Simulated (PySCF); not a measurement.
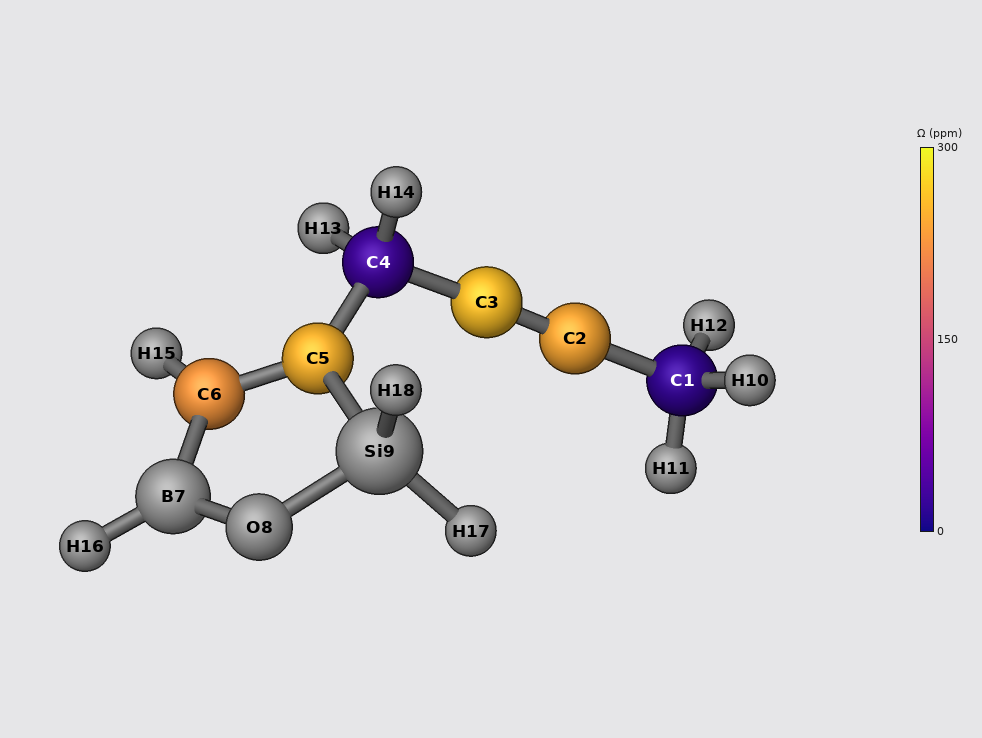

The C atoms are coloured by the span of their shielding tensor. Computed geometry: GFN2-xTB optimisation. No frequency run is at hand to confirm it as a minimum. Level of theory: GIAO PBE0/pcSseg-1 NMR shielding, non-relativistic, gas phase (PySCF 2.14.0). Principal shieldings σ11 ≤ σ22 ≤ σ33, span Ω = σ33 − σ11, skew κ = 3(σiso − σ22)/Ω.

Give the shielding tensors of the C atoms.

```json
{"atom": "C1", "σ11": "174.8", "σ22": "175.3", "σ33": "196.6", "σiso": "182.2", "Ω": "21.9", "κ": "0.95"}
{"atom": "C2", "σ11": "18.1", "σ22": "23.6", "σ33": "259.9", "σiso": "100.5", "Ω": "241.7", "κ": "0.95"}
{"atom": "C3", "σ11": "14.6", "σ22": "21.4", "σ33": "275.1", "σiso": "103.7", "Ω": "260.6", "κ": "0.95"}
{"atom": "C4", "σ11": "143.6", "σ22": "155.9", "σ33": "171.8", "σiso": "157.1", "Ω": "28.2", "κ": "0.13"}
{"atom": "C5", "σ11": "−110.4", "σ22": "−21.0", "σ33": "142.5", "σiso": "3.7", "Ω": "252.9", "κ": "0.29"}
{"atom": "C6", "σ11": "−79.2", "σ22": "25.6", "σ33": "149.2", "σiso": "31.9", "Ω": "228.4", "κ": "0.08"}
```

Shieldings and span in ppm.

The geometry is semi-empirical. Around B, Si such bond lengths and angles can be off by a tenth of an ångström or more and by several degrees, and values that hang on the shape move with them.

Cost: the PBE0/pcSseg-1 NMR shielding run behind this (18 atoms in its input) took 33 s (wall time) on one thread of Arm Neoverse V1, with a peak memory of 0.85 GiB. The host was shared with other jobs.
